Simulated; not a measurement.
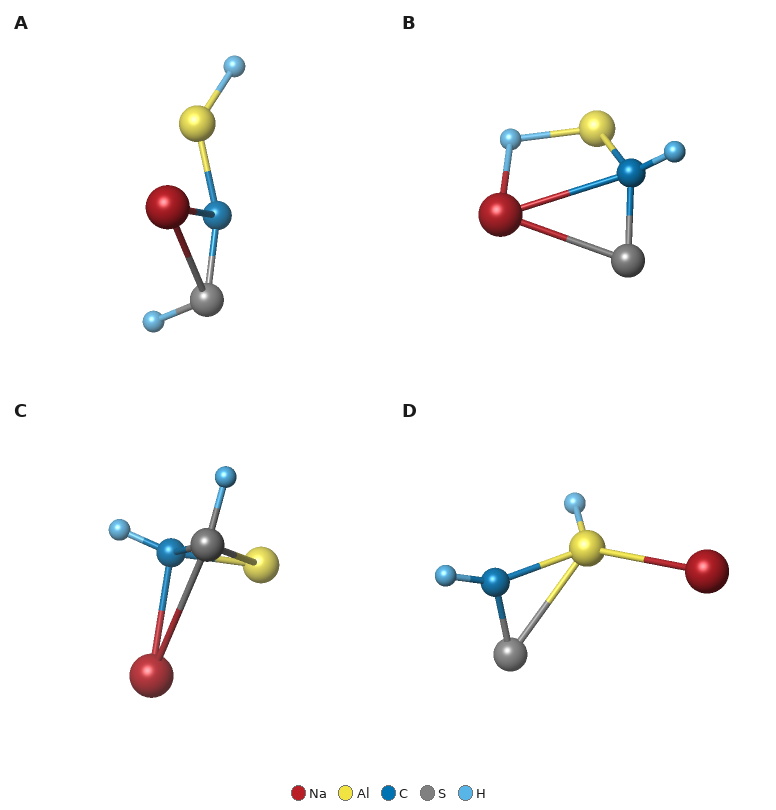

4 stationary structures of one formula. Geometries: PBE0-D4/def2-TZVP. Electronic energies: ωB97M-V/def2-TZVPP, without zero-point energy. No frequency run is at hand to confirm each as a minimum.

Rank them by energy, lowest first.

C is lowest (C1); B lies 11.9 kJ/mol above it (C1), D lies 15.6 kJ/mol above it (C1), A lies 152.5 kJ/mol above it (C1).

Time and hardware: 4 timed runs behind this (wB97M-V/def2-TZVPP; inputs of 6 atoms) took 13 to 14 s of wall time each, on 2 threads of Arm Neoverse V2. The hosts were shared, and the program was a development build.
